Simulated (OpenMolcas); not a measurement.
Excited-state calculation, with input and output: CH₅AlO₂ (part 1 of 3)

The run: excited-state calculation of CH₅AlO₂, SMILES C[Al](O)O. Method and program: CASPT2/ANO-R1, sfX2C (OpenMolcas 26.06).

The geometry comes from this level: PBE0-D4/def2-TZVP.

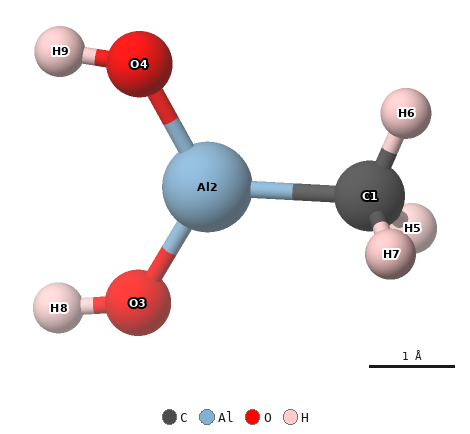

Fig. 1: The structure as given in the input (ball-and-stick view, seen at a tilt; atoms are numbered from 1 in the order of the input). Sticks mark near contacts. Bond lengths as drawn: Al–C 1.93 Å, Al–O 1.70 Å, C–H 1.09 Å and H–O 0.95 Å.

## Results in brief

| quantity | value |
| --- | --- |
| outcome | converged |
| total energy | −433.846437 hartree |
| CASSCF energy | −433.118600 hartree |
| basis functions | 85 |
| hardware | 1 thread of Intel Xeon (Granite Rapids), 64 GiB of memory available, shared host |
| wall time | 5.4 s |
| peak memory | 0.086 GiB |

## Input
```
>>> EXPORT MOLCAS_PRINT=2

&GATEWAY
 Coord
 9
 bohr
 C     -0.04745102     2.09725585    -1.95414689
 Al    -0.00243775    -0.57241694     0.53976247
 O      1.80986630    -3.16126614    -0.01269896
 O     -1.76451287    -0.24859347     3.20146062
 H     -0.42891114     1.34614640    -3.84049040
 H     -1.47521470     3.52152353    -1.51884848
 H      1.78737856     3.04472673    -2.04978593
 H      1.98105659    -4.57752139     1.09097669
 H     -1.85975507    -1.44989237     4.54377088
 Basis = ANO-R1
 Group = NoSym
 RICD

&SEWARD

&RASSCF
 FileOrb = $CurrDir/step2.RasOrb
 Spin = 1
 Nactel = 2 0 0
 Inactive = 19
 Ras2 = 2
 CIRoot = 3 3 1
 OrbListing = Nothing
 OrbAppear = Compact

&CASPT2
 XMultistate = all
 Imaginary = 0.3
```

Command:
```bash
export MOLCAS_MEM=1860
pymolcas step3.input > step3.log
```

## Output
```
--- Start Module: gateway ---

                                              &GATEWAY

                       available to each process: 1.9 GB of memory, 1 thread

++    Symmetry information:
      ---------------------

                    Character Table for C1

                             E
                    a        1  x, y, xy, Rz, z, xz, Ry, yz, Rx, I
--

++    Basis set information:
      ----------------------

      Basis set label: C.ANO-R...3S2P1D.

      Electronic valence basis set:
      ------------------
      Associated Effective Charge   6.000000 au
      Associated Actual Charge      6.000000 au
      Nuclear Model: Finite nucleus - Gaussian distribution
        Gaussian exponent, Xi/bohr**(-2):  6.80775E+08

      Shell  nPrim  nBasis  Cartesian Spherical Contaminant
         s      12       3        X
         p       7       2        X
         d       3       1                 X

      Basis set label: AL.ANO-R...4S3P1D.

      Electronic valence basis set:
      ------------------
      Associated Effective Charge  13.000000 au
      Associated Actual Charge     13.000000 au
      Nuclear Model: Finite nucleus - Gaussian distribution
        Gaussian exponent, Xi/bohr**(-2):  4.43360E+08

      Shell  nPrim  nBasis  Cartesian Spherical Contaminant
         s      16       4        X
         p      11       3        X
         d       7       1                 X

      Basis set label: O.ANO-R...3S2P1D.

      Electronic valence basis set:
      ------------------
      Associated Effective Charge   8.000000 au
      Associated Actual Charge      8.000000 au
      Nuclear Model: Finite nucleus - Gaussian distribution
        Gaussian exponent, Xi/bohr**(-2):  5.86314E+08

      Shell  nPrim  nBasis  Cartesian Spherical Contaminant
         s      13       3        X
         p       8       2        X
         d       4       1                 X

      Basis set label: H.ANO-R...2S1P.

      Electronic valence basis set:
      ------------------
      Associated Effective Charge   1.000000 au
      Associated Actual Charge      1.000000 au
      Nuclear Model: Finite nucleus - Gaussian distribution
        Gaussian exponent, Xi/bohr**(-2):  2.12482E+09

      Shell  nPrim  nBasis  Cartesian Spherical Contaminant
         s       7       2        X
         p       4       1        X
--

++    Molecular structure info:
      -------------------------

                    ************************************************
                    **** Cartesian Coordinates / bohr, angstrom ****
                    ************************************************

     Center  Label                x              y              z                     x              y              z
        1      C1              -0.047451       2.097256      -1.954147             -0.025110       1.109820      -1.034090
        2      AL2             -0.002438      -0.572417       0.539762             -0.001290      -0.302910       0.285630
        3      O3               1.809866      -3.161266      -0.012699              0.957740      -1.672870      -0.006720
        4      O4              -1.764513      -0.248593       3.201461             -0.933740      -0.131550       1.694140
        5      H5              -0.428911       1.346146      -3.840490             -0.226970       0.712350      -2.032300
        6      H6              -1.475215       3.521524      -1.518848             -0.780650       1.863510      -0.803740
        7      H7               1.787379       3.044727      -2.049786              0.945840       1.611200      -1.084700
        8      H8               1.981057      -4.577521       1.090977              1.048330      -2.422320       0.577320
        9      H9              -1.859755      -1.449892       4.543771             -0.984140      -0.767250       2.404460

                    ***************************************
                    *    InterNuclear Distances / bohr    *
                    ***************************************

               1 C1            2 AL2           3 O3            4 O4            5 H5            6 H6
    1 C1       0.000000
    2 AL2      3.653596        0.000000
    3 O3       5.905159        3.208084        0.000000
    4 O4       5.918750        3.208490        5.620558        0.000000
    5 H5       2.065906        4.800977        6.323044        7.342758        0.000000
    6 H6       2.063137        4.813242        7.597363        6.048040        3.349185        0.000000
    7 H7       2.067232        4.795095        6.531813        7.144052        3.317188        3.339722
    8 H8       7.611851        4.503215        1.803659        6.101070        8.075714        9.184309
    9 H9       7.621656        4.500186        6.095600        1.803881        8.953267        7.849726

               7 H7            8 H8            9 H9
    7 H7       0.000000
    8 H8       8.246246        0.000000
    9 H9       8.773721        6.037854        0.000000

                    *******************************************
                    *    InterNuclear Distances / angstrom    *
                    *******************************************

               1 C1            2 AL2           3 O3            4 O4            5 H5            6 H6
    1 C1       0.000000
    2 AL2      1.933400        0.000000
    3 O3       3.124875        1.697645        0.000000
    4 O4       3.132068        1.697860        2.974271        0.000000
    5 H5       1.093231        2.540568        3.346011        3.885620        0.000000
    6 H6       1.091765        2.547058        4.020351        3.200485        1.772312        0.000000
    7 H7       1.093932        2.537455        3.456486        3.780470        1.755380        1.767305
    8 H8       4.028018        2.382999        0.954455        3.228547        4.273484        4.860127
    9 H9       4.033207        2.381396        3.225653        0.954573        4.737865        4.153896

               7 H7            8 H8            9 H9
    7 H7       0.000000
    8 H8       4.363725        0.000000
    9 H9       4.642853        3.195095        0.000000

                    **************************************
                    *    Valence Bond Angles / degree    *
                    **************************************
                          Atom centers                 Phi
                      5 H5       1 C1       6 H6       108.41
                      5 H5       1 C1       7 H7       106.76
                      6 H6       1 C1       7 H7       107.91
--

            Nuclear Potential Energy            158.33293105 au

--- Stop Module: gateway /rc=_RC_ALL_IS_WELL_ ---

--- Start Module: seward ---

                                              &SEWARD

                       available to each process: 1.9 GB of memory, 1 thread

               SEWARD will generate:
                  Multipole Moment integrals up to order  2
                  Kinetic Energy integrals
                  Nuclear Attraction integrals (finite nuclei - Gaussian type)
                  One-Electron Hamiltonian integrals
                  Velocity integrals
                  Relativistic X2C integrals
                  Orbital angular momentum around (  0.0012  -0.5646   0.5306 )
                  Velocity quadrupole around (  0.0012  -0.5646   0.5306 )
                  Atomic mean-field integrals
                  RI decomposed two-electron repulsion integrals stored Cholesky style
                   - acCD auxiliary basis
                   - CD Threshold:   1.00E-04

                   Integrals are discarded if absolute value <: 1.00E-14
                   Integral cutoff threshold is set to       <: 1.00E-16

            Nuclear Potential Energy            158.33293105 au

      Basis set specifications :
      Symmetry species         a
      Basis functions           85

--- Stop Module: seward /rc=_RC_ALL_IS_WELL_ ---
--- Module seward spent 1 second ---

--- Start Module: rasscf ---

                                              &RASSCF

                       available to each process: 1.9 GB of memory, 1 thread

      Header of the ONEINT file:
      --------------------------

      OrdInt status: non-squared

      Cartesian coordinates in angstrom:
      -----------------------------------------------------
      No.  Label        X            Y            Z
      -----------------------------------------------------
       1   C1        -0.02511000   1.10982000  -1.03409000
       2   AL2       -0.00129000  -0.30291000   0.28563000
       3   O3         0.95774000  -1.67287000  -0.00672000
       4   O4        -0.93374000  -0.13155000   1.69414000
       5   H5        -0.22697000   0.71235000  -2.03230000
       6   H6        -0.78065000   1.86351000  -0.80374000
       7   H7         0.94584000   1.61120000  -1.08470000
       8   H8         1.04833000  -2.42232000   0.57732000
       9   H9        -0.98414000  -0.76725000   2.40446000
      -----------------------------------------------------
      Nuclear repulsion energy =  158.33293105

++    Wave function specifications:
      -----------------------------

      Number of closed shell electrons          38
      Number of electrons in active shells       2
      Max number of holes in RAS1 space          0
      Max nr of electrons in RAS3 space          0
      Number of inactive orbitals               19
      Number of active orbitals                  2
      Number of secondary orbitals              64
      Spin quantum number                      0.0
      State symmetry                             1
--

++    Orbital specifications:
      -----------------------

      Symmetry species                           1
                                                 a
      Frozen orbitals                            0
      Inactive orbitals                         19
      Active orbitals                            2
      RAS1 orbitals                              0
      RAS2 orbitals                              2
      RAS3 orbitals                              0
      Secondary orbitals                        64
      Deleted orbitals                           0
      Number of basis functions                 85
--

++    CI expansion specifications:
      ----------------------------

      Number of CSFs                             3
      Number of spin combinations                3
      Number of determinants                     4
      Number of root(s) required                 3
      Root chosen for geometry opt.              3
      CI roots used                              1     2     3
      weights                                0.333 0.333 0.333
      highest root included in the CI            3
      max. size of the explicit Hamiltonian      3
--

++    Optimization specifications:
      ----------------------------

      RASSCF algorithm: LK RI/DF
      Maximum number of macro iterations       200
      Maximum number of SX iterations          100
      Threshold for RASSCF energy            1.000E-08
      Threshold for max MO rotation          1.000E-01
      Threshold for max BLB element          1.000E-04
      Level shift parameter                  5.000E-01
      Make Quasi-Newton update
--

      The MO-coefficients are taken from the file:
      step2.RasOrb
      Title: RASSCF average (pseudo-natural) orbitals

      Total molecular charge    0.00

      ************************************************************************************************************************
      *                                            Wave function control section                                             *
      ************************************************************************************************************************

                                         RASSCF iterations: Energy and convergence statistics
                                         ----------------------------------------------------

          iter iter root      energy       change     param      element    value   shift minimum  type update hh:mm:ss
 Nr of preliminary CI iterations:   1
        1   1    3    0  -432.79305357    0.00E+00   1.45E-05   18  20 1  9.36E-06   0.27   0.00    SX    NO    0:00:00
        2   1    3    0  -432.79305357   -9.24E-10  -1.33E-05   18  20 1  8.55E-06   0.27   0.00    SX    NO    0:00:00
        3   1    3    0  -432.79305357   -6.40E-10  -1.25E-05   18  20 1  8.00E-06   0.27   0.00    SX    NO    0:00:00
        4   1    3    0  -432.79305357   -5.12E-10  -1.18E-05   18  20 1  7.48E-06   0.27   0.00    SX    NO    0:00:00
      Convergence after  4 iterations
        5   1    3    0  -432.79305357   -4.28E-10  -1.18E-05   18  20 1  7.05E-06   0.27   0.00    SX    NO    0:00:00

      ************************************************************************************************************************
                                                      Wave function printout:
                       occupation of active orbitals, and spin coupling of open shells (u,d: Spin up or down)
      ************************************************************************************************************************

      Note: transformation to natural orbitals
      has been made, which may change the order of the CSFs.

      printout of CI-coefficients larger than  0.05 for root  1
      energy=    -433.118600
      conf/sym  11     Coeff  Weight
             1  20   0.99386 0.98775
             2  ud  -0.10977 0.01205

      printout of CI-coefficients larger than  0.05 for root  2
      energy=    -432.837923
      conf/sym  11     Coeff  Weight
             1  20   0.10900 0.01188
             2  ud   0.99293 0.98590

      printout of CI-coefficients larger than  0.05 for root  3
      energy=    -432.422638
      conf/sym  11     Coeff  Weight
             3  02   0.99879 0.99759

      Natural orbitals and occupation numbers for root  1
      sym 1:   1.999203   0.000797

      Natural orbitals and occupation numbers for root  2
      sym 1:   1.087458   0.912542

      Natural orbitals and occupation numbers for root  3
      sym 1:   0.000651   1.999349

      ************************************************************************************************************************
      *                                                    Final results                                                     *
      ************************************************************************************************************************

++    Final optimization conditions:
      ------------------------------
```
